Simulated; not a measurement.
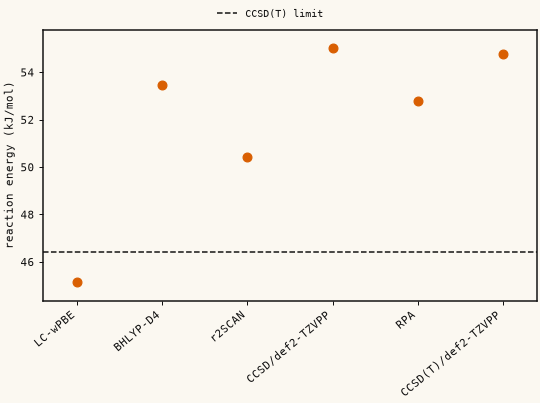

Electronic reaction energy of CH₂BCl₂InO ([Cl][In]([Cl])[CH]1BO1) + GaH₂F ([F][GaH2]) → InCl₂F ([F][In]([Cl])[Cl]) + CH₄BGaO ([GaH2][CH]1BO1) (SMILES in brackets) at several levels (functionals in def2-TZVPP unless a basis is named), isolated molecules at PBE0-D4 triple-zeta geometries, minima by their frequencies, no zero-point or thermal terms. The line is frozen-core CCSD(T) at the basis limit (MP2 extrapolated from triple and quadruple zeta, plus CCSD(T) less MP2 in a smaller set). RPA holds a correlation term that converges slowly with the basis, so part of the distance to the limit is basis error. No dispersion term is added to LC-wPBE and r2SCAN. The distance of CCSD/def2-TZVPP and CCSD(T)/def2-TZVPP to the limit includes basis error. Core potentials past Kr. The limit lies 8.3 kJ/mol from CCSD(T)/def2-TZVPP, so the line itself is uncertain by a part of that.

What range do the values span, the line included?

Answer. From 45.2 kJ/mol (LC-wPBE) to 55.0 kJ/mol (CCSD/def2-TZVPP).

Which level comes closest to the line (CCSD(T) limit), and which misses most?

Answer. Closest LC-wPBE (45.2 kJ/mol), against 46.4 kJ/mol; farthest CCSD/def2-TZVPP (55.0 kJ/mol).

Known limits of this run: no scalar relativity up to krypton; outer-core shells are correlated without core-valence functions, which makes the correlated values less sure; spin-orbit coupling is left out, and with In it can shift these values; one conformer of each flexible molecule.
